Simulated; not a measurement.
# Diamond (Fd-3m, 2 atoms a cell): the G0W0 gap against the k mesh

Wanted: mesh convergence of the gap correction in Diamond (Fd-3m, 2 atoms a cell).

Main program and level: unnamed code; G0W0 on PBE, plane waves, PAW; PAW set soft_1.

## 1. Set-up

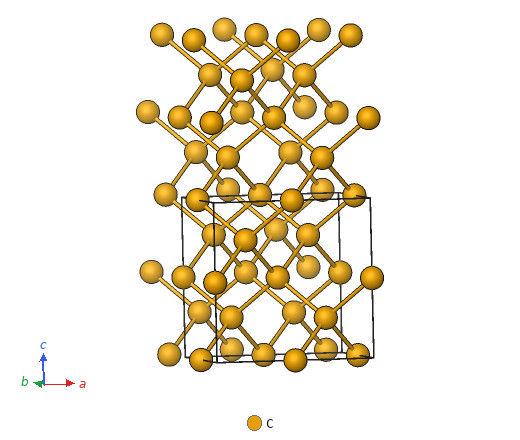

Start, viewed slightly off an axis; carbon orange. 1×2×2 cells are drawn. This picture shows the conventional cell, with its axes. Some periodic images of atoms are drawn too.

Structure file:

```cif
data_structure
_symmetry_space_group_name_H-M 'Fd-3m:1'
_symmetry_Int_Tables_number 227
_cell_length_a 3.5667
_cell_length_b 3.5667
_cell_length_c 3.5667
_cell_angle_alpha 90.000
_cell_angle_beta 90.000
_cell_angle_gamma 90.000
_cell_volume 45.37
loop_
_atom_site_label
_atom_site_type_symbol
_atom_site_symmetry_multiplicity
_atom_site_Wyckoff_symbol
_atom_site_fract_x
_atom_site_fract_y
_atom_site_fract_z
_atom_site_occupancy
C1 C 8 b 0.00000 0.00000 0.50000 1
```

The cell and positions come from the Crystallography Open Database and are kept as given unless a step says otherwise.

## 2. The 4×4×4 mesh

G0W0 replaces the xc potential by the self-energy, built once from these orbitals. Only a window of levels is corrected, while the sums run over the empty bands that the input names. This step takes PAW set soft_1 files.

Input file input.yaml:

```yaml
crystal:
  lattice:
    - [0.0, 1.78337, 1.78337]
    - [1.78337, 0.0, 1.78337]
    - [1.78337, 1.78337, 0.0]
  atoms:
    - { symbol: C, position: [0.0, 0.0, 0.0] }
    - { symbol: C, position: [0.25, 0.25, 0.25] }
kpoints:
  mp_grid: { grid: [4, 4, 4] }
hamiltonian:
  xc: pbe
  pseudopotentials: { kind: paw, paw: { folder: soft_1 } }
scf:
  occupations: { method: fixed }
gw:
  n_empty_bands: 25
  ecut_chi: 100
  qp_bands: [v2, c2]
  qp_kpoints: band_edges
  screening: { model: contour_deformation }
```

Run with:

```console
$ dft run input.yaml --threads 3 --pin off --max-ram 92160MiB --backend cuda --events-out ev --progress --plain --runs-dir out --devices 1 --max-vram 13GiB
```

Numbers of over 12 decimals in the logs are rounded to 6 here.

What it wrote:

```text
GPUs: using 1 of 1 available (devices: 1).
Engine: dft, x86_64-unknown-linux-gnu
Pseudopotentials: kind: paw
Pseudopotential: C, paw, valence charge 4, recommended cutoff 420 eV (normal), soft_1/C.paw
Functional definition: PBE
  parameter kappa = 0.804
  parameter beta = 0.066725
  exchange = pbe_x(kappa = kappa, mu = beta*pi^2/3)
  correlation = pbe_c(beta = beta)
device memory: the entry about to start is reckoned to put 0.7 GiB on a device that reports 47.1 GiB free (of which the cap on the GPU budget leaves the run 13.0 GiB)
GPU FFT provider: cuFFT
GPU libraries: cuBLAS 13.8.2, cuFFT 12.4.0, cuSOLVER 12.3.4
Crystal: 2 atoms, lattice volume = 11.344 Å³
Basis set: ecut = 420 eV, 229 PW (Γ)
Bands: 8, of which v1, the nominal top of the filled ones, is band 4 counted from 1 (3 counted from 0)
Symmetry: 48 space group operations
Space group: Fd-3m (ITA 227), of the structure as read, at distance tolerance 2.2e-5 Å
k-points: 8 of 64
Non-local potential: C, projectors of the file, l = 0: 2, l = 1: 2, l = 2: 1
PAW form: soft (Blöchl's): semilocal exchange-correlation on the pseudo side does not see the compensation charge
PAW one-centre angular grid: C, 110 points (default); XC on 64 Gauss nodes
Initial density: superposition of atomic densities (chi_scale 0.1, normalization cell)
Initial wavefunctions: pseudopotential atomic-orbital guess
GPU buffer pool allocated for 5832 grid points (all kernels)
GPU transforms: local potential and band sums: pruned to the plane-wave sphere, on 18×18×18
Functional: x = pbe(κ = 0.804, μ = 0.219515), c = pbe(β = 0.066725)
SCF iter   1: F=—  HF=-502.059487 eV  |F-HF|=—  |Δ(HF+E_count)|=         —  Δρ=1.41e-1  dr2=1.60e0  ethr=3.10e-3  ⟨swp⟩=3.8  Hψ=369  notcnv=0  defer=12
preconditioner: auto → none  [insulator: Δε(μ)=5.002 eV  Ē_g=19.550 eV  n_scr=0 (ndim 8)  ℏωp=31.2 eV  f_vac=0.000  ε∞_Penn≈3.5]
SCF iter   2: F=—  HF=-501.536814 eV  |F-HF|=—  |Δ(HF+E_count)|=   5.23e-1  Δρ=5.67e-2  dr2=2.28e-1  ethr=3.10e-3  ⟨swp⟩=2.5  Hψ=176  notcnv=0  defer=10
SCF iter   3: F=—  HF=-501.481728 eV  |F-HF|=—  |Δ(HF+E_count)|=   5.51e-2  Δρ=5.99e-3  dr2=1.32e-3  ethr=2.85e-3  ⟨swp⟩=3.0  Hψ=114  notcnv=0  defer=14
SCF iter   4: F=—  HF=-501.482269 eV  |F-HF|=—  |Δ(HF+E_count)|=   5.41e-4  Δρ=2.74e-4  dr2=3.48e-6  ethr=1.65e-5  ⟨swp⟩=3.0  Hψ=96  notcnv=0  defer=15
SCF iter   5: F=-501.482272 eV  HF=-501.482272 eV  |F-HF|=7.54e-8  |Δ(HF+E_count)|=   2.77e-6  Δρ=3.99e-5  dr2=4.31e-8  ethr=1.25e-9  ⟨swp⟩=5.0  Hψ=304  notcnv=0
SCF 1 converged in 5 iterations: F = -501.482272 eV  dr2 = 4.31e-8
[...]
device memory: the entry about to start is reckoned to put 0.9 GiB on a device that reports 47.2 GiB free (of which the cap on the GPU budget leaves the run 13.0 GiB)
NSCF: frozen V_eff on 8 k-points
[...]
device memory: the entry about to start is reckoned to put 0.7 GiB on a device that reports 52.3 GiB free (of which the cap on the GPU budget leaves the run 13.0 GiB)
NSCF: frozen V_eff on 8 k-points
G₀W₀ screening: q 1/8
[... further progress lines ...]
device memory: the entry about to start is reckoned to put 0.2 GiB on a device that reports 54.8 GiB free (of which the cap on the GPU budget leaves the run 13.0 GiB)
NSCF: frozen V_eff on 1 k-points
SCF converged after 5 iterations
Free energy (F): -501.482272 eV
Harris-Foulkes:  -501.482272 eV  (|F-HF|=7.54e-8)
Internal energy: -501.482272 eV  (E = F + TS)
E sigma→0 (E₀):  -501.482272 eV
Fermi energy:    13.380356 eV
--- Per-component energies (eV) ---
  E_band       = 35.272103
  E_kinetic    = 180.403408
  E_local      = -110.869603  (includes V_loc(G=0)·N_el)
  E_nonlocal   = 45.659323
  E_hartree    = 26.671913
  E_xc         = -95.408311
  E_vxc        = -117.830303  (∫ρ·V_xc dr)
  E_paw        = -199.977683  (= ΣΔE_a)
  E_vpaw       = -15.434533  (= ΣTr[D̂ρ^β])
  E_aug_tail   = 0.000044  (compensation charges beyond the density's cutoff)
  E_ewald      = -347.961363
  E_smearing   = -0.000000  (= −TS)
  E_closure    = 0.000000  (closes the sum)
  Σ components = -501.482272   (vs F -501.482272, Δ=0.00e0)
--- Band table (eV; the first three rows and the last of 8) ---
  k-point 0: bands = ["-8.1201", "13.3804", "13.3804", "13.3804", "18.9644", "18.9644", "18.9644", "26.6305"]
  k-point 1: bands = ["-6.4034", "6.7794", "11.6283", "11.6283", "21.1636", "21.1636", "21.5062", "27.9578"]
  k-point 2: bands = ["-2.3344", "-0.0159", "10.5696", "10.5696", "21.8373", "21.8373", "22.1965", "29.0358"]
  k-point 7: bands = ["1.3936", "1.3936", "5.0406", "5.0406", "23.9903", "23.9903", "25.6676", "25.6676"]
--- G₀W₀: contour deformation, 5 samples at zero and on the imaginary axis and 1 off it, 64 q-points, 25 empty bands' worth ---
  eigenvalues of the whole cell's RPA ε∞ on this k-mesh (on a slab, of 1 + 4πα/V) = 7.2380, 7.2380, 7.2380; static W/v taken at q = 0 is 0.138159
  bands read: the sum over 29 bands ends inside a degenerate multiplet in 3 slots, whose members it reads at an even weight; the widest, k=1: bands 29 to 30 (counted from 1) at 1/2 each
  gw.qp_kpoints: band_edges: 6 of 8 stored k-points solved, in 1 pass; an edge of the gap read off the rows below is read off those points alone
    valence top: of the k-points left out ik 5 came nearest to being solved in a further pass, in band 4 (counted from 1, as in the quasiparticle table): it holds the edge there only if its correction is more favourable than any solved in that band by at least 3.021 eV; those differ by 0.621 eV
    conduction bottom: of the k-points left out ik 4 came nearest to being solved in a further pass, in band 5 (counted from 1, as in the quasiparticle table): it holds the edge there only if its correction is more favourable than any solved in that band by at least 1.402 eV; those differ by 0.674 eV
    ik  band        ε_KS         Σx   Σc(E_QP)       V_xc       Z   E_QP_lin       E_QP  E_QP is
     0     3     13.3804   -20.4951     2.5305   -17.7736  0.8261    13.1893    13.1894  root
     0     4     13.3804   -20.4951     2.5305   -17.7736  0.8261    13.1893    13.1894  root
     0     5     18.9644    -9.9798    -5.0446   -16.3822  0.8268    20.3316    20.3222  root
     0     6     18.9644    -9.9798    -5.0446   -16.3822  0.8268    20.3316    20.3222  root
     1     3     11.6283   -20.6162     2.9147   -17.3823  0.8214    11.3085    11.3090  root
     1     4     11.6283   -20.6162     2.9147   -17.3823  0.8214    11.3085    11.3090  root
     1     5     21.1636    -9.5772    -5.5688   -16.6171  0.8203    22.6480    22.6347  root
     1     6     21.1636    -9.5772    -5.5688   -16.6171  0.8203    22.6480    22.6347  root
     2     3     10.5696   -21.0149     3.2984   -17.2945  0.8172    10.1466    10.1475  root
     2     4     10.5696   -21.0149     3.2984   -17.2945  0.8172    10.1466    10.1475  root
     2     5     21.8373    -8.8096    -5.7343   -15.9622  0.8218    23.2686    23.2556  root
     2     6     21.8373    -8.8096    -5.7343   -15.9622  0.8218    23.2686    23.2556  root
     3     3      9.2482   -20.7801     3.4914   -16.7725  0.8130     8.7306     8.7321  root
     3     4      9.2482   -20.7801     3.4914   -16.7725  0.8130     8.7306     8.7321  root
[...]
6     6     18.1333    -8.7820    -4.9493   -14.5282  0.8388    18.9333    18.9302  root
     7     3      5.0406   -20.7181     4.4639   -15.4419  0.7893     4.2218     4.2282  root
     7     4      5.0406   -20.7181     4.4639   -15.4419  0.7893     4.2218     4.2282  root
     7     5     23.9903    -7.7222    -5.9702   -14.8804  0.8269    25.1988    25.1783  root
     7     6     23.9903    -7.7222    -5.9702   -14.8804  0.8269    25.1988    25.1783  root
```

Wall time 6.3 s (1 × NVIDIA H100 80GB HBM3 (shared by 6 runs) with 3 threads of AMD EPYC 7R13 (Zen 3), shared host); peak memory 0.95 GiB; 3.7 s of CPU time.

Reading the cycles: dr2 is the Hartree energy of the density residual (eV), the measure of convergence; HF is the Harris–Foulkes estimate of the energy, which meets the free energy F at convergence.

This step gave:

```yaml
bands_summed: 29
rpa_eps_infinity_on_this_mesh_eigenvalues: 7.238, 7.238, 7.238
plane_waves_in_the_screening_matrix: 27
q_points_in_the_mesh: 64
g0w0_gap_on_the_mesh: 5.657 eV
k_of_the_valence_top: 0, 0, 0
k_of_the_conduction_bottom: 0, 0.25, 0.25
starting_gap_on_the_mesh: 4.437 eV
z_at_the_valence_top: 0.8261
z_at_the_conduction_bottom: 0.8334
least_direct_g0w0_gap_on_the_computed_points: 7.133 eV
```

The gap on the mesh goes from 4.44 eV to 5.66 eV, a correction of +1.22 eV. Between the two edge states, bare exchange in place of the xc potential would open the gap by 8.59 eV, and correlation takes back 7.37 eV.

## 3. The 6×6×6 mesh

Only the mesh changes. It samples the long-range screening, which converges on its own terms.

input.yaml: that of step 2 with these lines changed.

```diff
@@ -9,3 +9,3 @@
 kpoints:
-  mp_grid: { grid: [4, 4, 4] }
+  mp_grid: { grid: [6, 6, 6] }
 hamiltonian:
```

What it wrote:

```text
GPUs: using 1 of 1 available (devices: 1).
[...]
GPU FFT provider: cuFFT
GPU libraries: cuBLAS 13.8.2, cuFFT 12.4.0, cuSOLVER 12.3.4
Crystal: 2 atoms, lattice volume = 11.344 Å³
Basis set: ecut = 420 eV, 229 PW (Γ)
Bands: 8, of which v1, the nominal top of the filled ones, is band 4 counted from 1 (3 counted from 0)
Symmetry: 48 space group operations
[...]
k-points: 16 of 216
[...]
GPU buffer pool allocated for 5832 grid points (all kernels)
[...]
SCF iter   1: F=—  HF=-502.161063 eV  |F-HF|=—  |Δ(HF+E_count)|=         —  Δρ=1.39e-1  dr2=1.55e0  ethr=3.10e-3  ⟨swp⟩=4.0  Hψ=776  notcnv=0  defer=23
[...]
SCF iter   5: F=-501.605085 eV  HF=-501.605085 eV  |F-HF|=6.85e-8  |Δ(HF+E_count)|=   2.35e-6  Δρ=3.78e-5  dr2=3.85e-8  ethr=1.25e-9  ⟨swp⟩=5.0  Hψ=605  notcnv=0
SCF 1 converged in 5 iterations: F = -501.605085 eV  dr2 = 3.85e-8
[...]
0     3     13.3506   -20.1789     2.2096   -17.7683  0.8297    13.1494    13.1496  root
     0     4     13.3506   -20.1789     2.2096   -17.7683  0.8297    13.1494    13.1496  root
     0     5     18.9420   -10.1967    -4.7978   -16.3862  0.8302    20.3425    20.3336  root
     0     6     18.9420   -10.1967    -4.7978   -16.3862  0.8302    20.3425    20.3336  root
     1     3     12.3250   -20.2089     2.4428   -17.4904  0.8269    12.0490    12.0493  root
     1     4     12.3250   -20.2089     2.4428   -17.4904  0.8269    12.0490    12.0493  root
     1     5     20.2818   -10.0347    -5.1519   -16.6631  0.8256    21.7700    21.7584  root
     1     6     20.2818   -10.0347    -5.1519   -16.6631  0.8256    21.7700    21.7584  root
[...]
15     3      5.5330   -20.8980     4.3168   -15.7555  0.7947     4.7018     4.7074  root
    15     4      5.5330   -20.8980     4.3168   -15.7555  0.7947     4.7018     4.7074  root
    15     5     21.5692    -8.6416    -5.4573   -15.2443  0.8291    22.7226    22.7146  root
    15     6     21.5692    -8.6416    -5.4573   -15.2443  0.8291    22.7226    22.7146  root
[key lines of the parts left out:]
SCF converged after 5 iterations
Free energy (F): -501.605085 eV
Fermi energy:    13.350618 eV
```

Wall time 8.2 s (1 × NVIDIA H100 80GB HBM3 (shared by 6 runs) with 3 threads); peak memory 0.96 GiB.

This step gave:

```yaml
bands_summed: 29
rpa_eps_infinity_on_this_mesh_eigenvalues: 6.008, 6.008, 6.008
plane_waves_in_the_screening_matrix: 27
q_points_in_the_mesh: 216
g0w0_gap_on_the_mesh: 5.319 eV
k_of_the_valence_top: 0, 0, 0
k_of_the_conduction_bottom: 0, 0.3333, 0.3333
starting_gap_on_the_mesh: 4.159 eV
z_at_the_valence_top: 0.8297
z_at_the_conduction_bottom: 0.8395
least_direct_g0w0_gap_on_the_computed_points: 7.184 eV
```

Against the run with 4×4×4 mesh, 25 empty bands, screening to 100 eV, PAW set soft_1 files, the gap moves by −0.34 eV, while the start moved by −0.28 eV. A band edge is found at another k point on this mesh.

## 4. The 8×8×8 mesh

input.yaml: that of step 3 with these lines changed.

```diff
@@ -9,3 +9,3 @@
 kpoints:
-  mp_grid: { grid: [6, 6, 6] }
+  mp_grid: { grid: [8, 8, 8] }
 hamiltonian:
```

What it wrote:

```text
GPUs: using 1 of 1 available (devices: 1).
[...]
GPU FFT provider: cuFFT
GPU libraries: cuBLAS 13.8.2, cuFFT 12.4.0, cuSOLVER 12.3.4
Crystal: 2 atoms, lattice volume = 11.344 Å³
Basis set: ecut = 420 eV, 229 PW (Γ)
Bands: 8, of which v1, the nominal top of the filled ones, is band 4 counted from 1 (3 counted from 0)
Symmetry: 48 space group operations
[...]
k-points: 29 of 512
[...]
1     6     19.7965   -10.1919    -4.9589   -16.5994  0.8281    21.2553    21.2451  root
[...]
28     3      5.0186   -20.7255     4.4186   -15.4497  0.7906     4.1544     4.1615  root
    28     4      5.0186   -20.7255     4.4186   -15.4497  0.7906     4.1544     4.1615  root
    28     5     23.9675    -7.7279    -5.9121   -14.8953  0.8205    25.2344    25.2229  root
    28     6     23.9675    -7.7279    -5.9121   -14.8953  0.8205    25.2344    25.2229  root
[key lines of the parts left out:]
SCF converged after 5 iterations
Free energy (F): -501.613649 eV
Fermi energy:    13.347481 eV
```

Elapsed: 13 s, on 1 × NVIDIA H100 80GB HBM3 (shared by 6 runs) with 3 threads; peak memory 0.96 GiB.

Numbers from this step:

* bands summed: 29
* RPA ε∞ on this mesh (eigenvalues): 5.770, 5.770, 5.770
* plane waves in the screening matrix: 27
* G0W0 gap on the mesh: 5.262 eV
* k of the valence top: 0, 0, 0
* k of the conduction bottom: 0, 0.375, 0.375
* starting gap on the mesh: 4.141 eV
* least direct G0W0 gap on the computed points: 7.184 eV

Against the run with 6×6×6 mesh, 25 empty bands, screening to 100 eV, PAW set soft_1 files, the gap moves by −0.06 eV. A band edge is found at another k point on this mesh.

## 5. The 10×10×10 mesh

input.yaml: that of step 4 with these lines changed.

```diff
@@ -9,3 +9,3 @@
 kpoints:
-  mp_grid: { grid: [8, 8, 8] }
+  mp_grid: { grid: [10, 10, 10] }
 hamiltonian:
```

What it wrote:

```text
GPUs: using 1 of 1 available (devices: 1).
[...]
GPU FFT provider: cuFFT
GPU libraries: cuBLAS 13.8.2, cuFFT 12.4.0, cuSOLVER 12.3.4
Crystal: 2 atoms, lattice volume = 11.344 Å³
Basis set: ecut = 420 eV, 229 PW (Γ)
Bands: 8, of which v1, the nominal top of the filled ones, is band 4 counted from 1 (3 counted from 0)
Symmetry: 48 space group operations
[...]
k-points: 47 of 1000
[...]
1     6     19.5249   -10.2557    -4.8583   -16.5453  0.8294    20.9658    20.9562  root
[...]
46     3      5.2178   -20.8005     4.3770   -15.5774  0.7920     4.3650     4.3718  root
    46     4      5.2178   -20.8005     4.3770   -15.5774  0.7920     4.3650     4.3718  root
    46     5     22.7203    -8.3967    -5.7081   -15.3368  0.8239    23.9626    23.9523  root
    46     6     22.7203    -8.3967    -5.7081   -15.3368  0.8239    23.9626    23.9523  root
[key lines of the parts left out:]
SCF converged after 5 iterations
Free energy (F): -501.614362 eV
Fermi energy:    13.347118 eV
```

It took 26 s on 1 × NVIDIA H100 80GB HBM3 (shared by 6 runs) with 3 threads; peak memory 0.96 GiB; 33 s of CPU time.

Numbers from this step:

```yaml
bands_summed: 29
rpa_eps_infinity_on_this_mesh_eigenvalues: 5.724, 5.724, 5.724
plane_waves_in_the_screening_matrix: 27
g0w0_gap_on_the_mesh: 5.275 eV
k_of_the_valence_top: 0, 0, 0
k_of_the_conduction_bottom: 0, 0.4, 0.4
starting_gap_on_the_mesh: 4.179 eV
least_direct_g0w0_gap_on_the_computed_points: 7.179 eV
```

Against the run with 8×8×8 mesh, 25 empty bands, screening to 100 eV, PAW set soft_1 files, the gap moves by +0.013 eV, while the start moved by +0.04 eV.

(Part 1 of 2 ends here.)

[Paths, hosts, dates, memory and timing lines, banners, echoed tables and standing remarks are left out of the program output.]

[Logs are printed without paths, hosts, clocks, repeated set-up lines and the standing remarks that a program may print on its own settings, such as how far it seeks lower states.]

[Runs of the session that timed out or met a known fault of the program may be left out.]

[Cells called generated may have been cut or substituted from an entry of the Crystallography Open Database or the Materials Project.]

[Hosts, paths, dates, database ids (printed as entryN), source tags and the programs' standing remarks are cut or masked in the printed files.]
